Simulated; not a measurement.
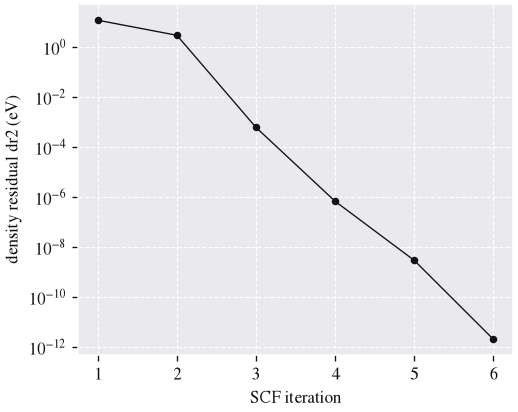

The plot shows the SCF iterations of a calculation: density residual dr2.

Sc (1 atom in the cell, total charge +10), run with an electronic-structure code.

```
crystal:
  lattice:
    - [2.9684644294, 0.0, 0.0]
    - [0.0, 2.9684644294, 0.0]
    - [0.0, 0.0, 2.9684644294]
  atoms:
    - { symbol: Sc, position: [0.0, 0.0, 0.0] }
kpoints:
  mp_grid: { grid: [12, 12, 12] }
scf:
  occupations: { method: tetrahedron }
  max_iter: 75
hamiltonian:
  xc: pbe
  pseudopotentials: { kind: all_electron, lapw: { basis_error: 0.0005 } }
output:
  forces: true
  stress: true
  eigenvalues: true
total_charge: 10
```

Run as:
```bash
dft run input.yaml --threads 1 --pin off --max-ram 2048MiB --backend cpu --events-out ev --progress --plain --runs-dir out
```

> How did this run end?

The run converged; it took 6 iterations. The residual falls at every step.

> Is anything amiss with this input?

The input holds a fault (a charge that the system can't hold). The SCF closed all the same, which doesn't make the results meaningful for the real system.

The run behind this took 2.6 s on one thread of Arm Neoverse V2, with a peak memory of 0.23 GiB. The host was shared, so the time is rough. The program was a development build.
